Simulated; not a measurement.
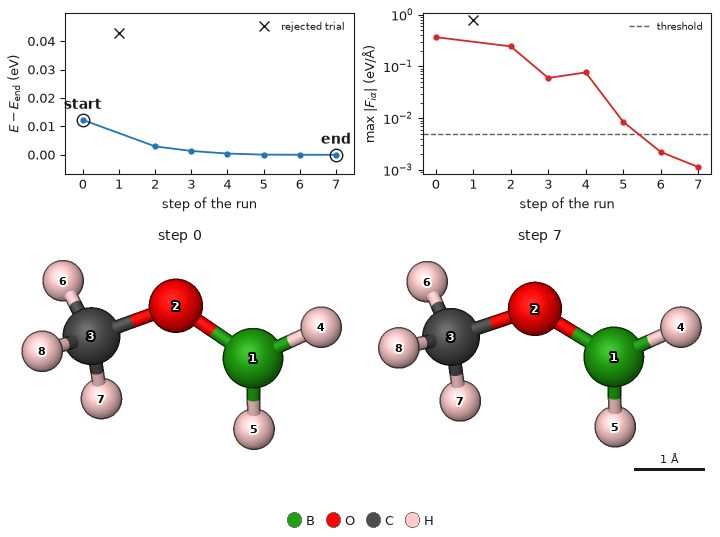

First and last geometry of a relaxation of CH₅BO, with the history of the run. The picture is a ball-and-stick view, seen at a tilt.

It is one of the separated reactants of a reaction.

The calculation used RKS PBE0-D4/def2-TZVP. (force threshold 0.005 eV/Å; at most 200 steps)

Q: Read the history and describe the run.

A: It converged. The largest move after the best rigid fit is that of O2, 0.075 Å. Largest moves by element: O 0.075 Å, H 0.069 Å, B 0.036 Å, C 0.018 Å. Among the contacts that change: B1–O2 1.345 → 1.339 Å. After 6 accepted moves (7 points after the start) the energy has fallen by 0.012 eV. Largest force component: 0.37 eV/Å at the start, 0.0011 eV/Å at the end. The line search rejected the trial step at point 1 of the run.

Timing: the PBE0-D4/def2-TZVP relaxation behind this (8 atoms in its input) needed 3 s of wall time on 8 threads of Intel Xeon 6975P-C. The host was shared with other jobs. The program was a development build.
